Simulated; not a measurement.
# CH6AsBO: rigid scan of one bond length from a Python script

Aim: a rigid scan of one bond length, for CH6AsBO, run from a script. SMILES: B[AsH]CO.

Program: an electronic-structure code through its Python package. Level of theory: CAM-B3LYP/def2-SVP. These are calculated values, not measurements.

## (1) Starting point

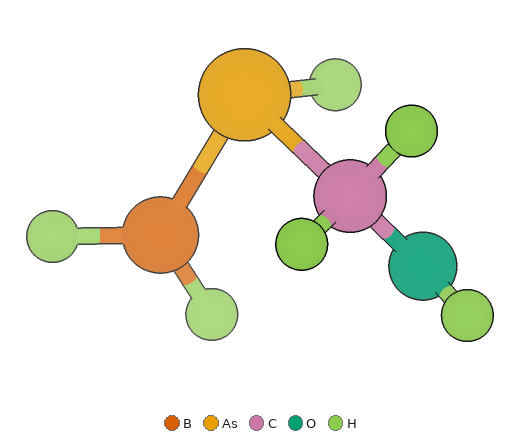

The starting structure, viewed from a chosen angle; boron orange, arsenic amber, carbon pink, oxygen teal, hydrogen green.

ch6asbo.xyz, read by the script:

```xyz
10

B    -1.62790    0.70120    0.21930
As    0.10720    0.81220    1.19440
C     0.83290   -0.72850    0.20990
O     0.95880   -0.45820   -1.15470
H    -1.70060    0.72760   -0.99100
H    -2.68700    0.80780    0.81560
H     0.74080    1.86280    0.20410
H     0.28720   -1.61320    0.43020
H     1.90570   -0.88410    0.63040
H     1.26600   -1.27880   -1.55520
```

## (2) Script

Contents of ch6asbo_scan.py:

```python
"""Stretching a bond of CH6AsBO, the rest held rigid."""

import dft as az
import numpy as np

system = az.Crystal.molecule_from_extxyz("ch6asbo.xyz")

symbols = [site.symbol for site in system.cartesian_sites]
start = np.array([site.position_ang for site in system.cartesian_sites])
axis = (start[5] - start[0]) / np.linalg.norm(start[5] - start[0])
moving = [5]
lengths, energies = [1.04, 1.12, 1.22, 1.34, 1.53, 1.83, 2.2, 2.68], []
for length in lengths:
    xyz = start.copy()
    xyz[moving] += (length - np.linalg.norm(start[5] - start[0])) * axis
    point = az.Crystal.molecule()
    for symbol, place in zip(symbols, xyz):
        point = point.atom(symbol, place.tolist())
    model = point.calculation().basis(gaussian="def2-SVP").functional("cam_b3lyp")
    rep = model.run().report
    energies.append(rep["free_energy_ev"])
    print(f"r = {length:6.3f} A  E = {energies[-1]:.5f} eV  <S^2> = {abs(rep['mean_field']['state']['spin_squared']):.3f}")

print("energy above the lowest point (eV):", [round(e - min(energies), 3) for e in energies])
```

## (3) Running it

The run is started by

```bash
$ python ch6asbo_scan.py
```

Standard output:

```text
r =  1.040 A  E = -64687.98923 eV  <S^2> = 0.000
r =  1.120 A  E = -64688.32225 eV  <S^2> = 0.000
r =  1.220 A  E = -64688.42366 eV  <S^2> = 0.000
r =  1.340 A  E = -64688.25791 eV  <S^2> = 0.000
r =  1.530 A  E = -64687.67168 eV  <S^2> = 0.000
r =  1.830 A  E = -64686.51003 eV  <S^2> = 0.000
r =  2.200 A  E = -64685.17388 eV  <S^2> = 0.000
r =  2.680 A  E = -64683.82506 eV  <S^2> = 0.000
energy above the lowest point (eV): [0.434, 0.101, 0.0, 0.166, 0.752, 1.914, 3.25, 4.599]
```

Wall time 22 s (1 thread of INTEL XEON PLATINUM 8581C at 2.30GHz (Emerald Rapids), shared host); peak memory 0.32 GiB.

## (4) Run by run

One row for each of the 8 runs:

```csv
run,distance (Å),energy from run 3 (eV),SCF cycles,CPU time (s)
1,1.04,0.4344,19,2.6
2,1.12,0.1014,18,2.5
3,1.22,0.0000,19,2.7
4,1.34,0.1658,19,2.7
5,1.53,0.7520,19,2.6
6,1.83,1.9136,18,2.5
7,2.20,3.2498,21,2.8
8,2.68,4.5986,21,2.7
```

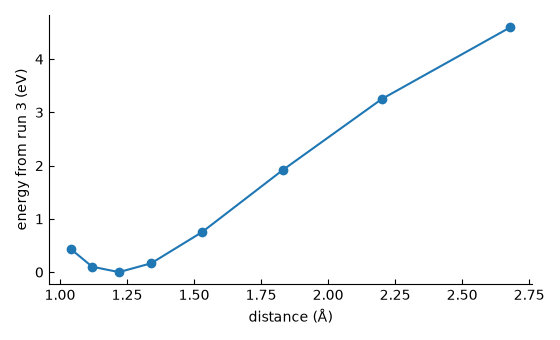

Energy against distance; lines join the points.

## (5) What came out

| quantity | value |
| --- | --- |
| runs compared | 8 |
| range of energy | 4.599 eV |
| lowest point, distance (Å) | 1.22 |

**Reading.** The curve has its lowest point inside the range, at 1.22. The ends stand 0.434 and 4.6 eV above it. The distance scanned is the script's pair 0, 5. Reading the output:
- The rest of the molecule is held rigid at a force-field or estimated start geometry, and the basis set is modest; single-reference methods fail as a bond breaks.
- The orbitals are restricted, so S² is zero by construction.
- Toward dissociation an unrestricted state can lie under the restricted one, by tenths of an eV for polar bonds under a functional and by 1 to 2 eV or more for others.
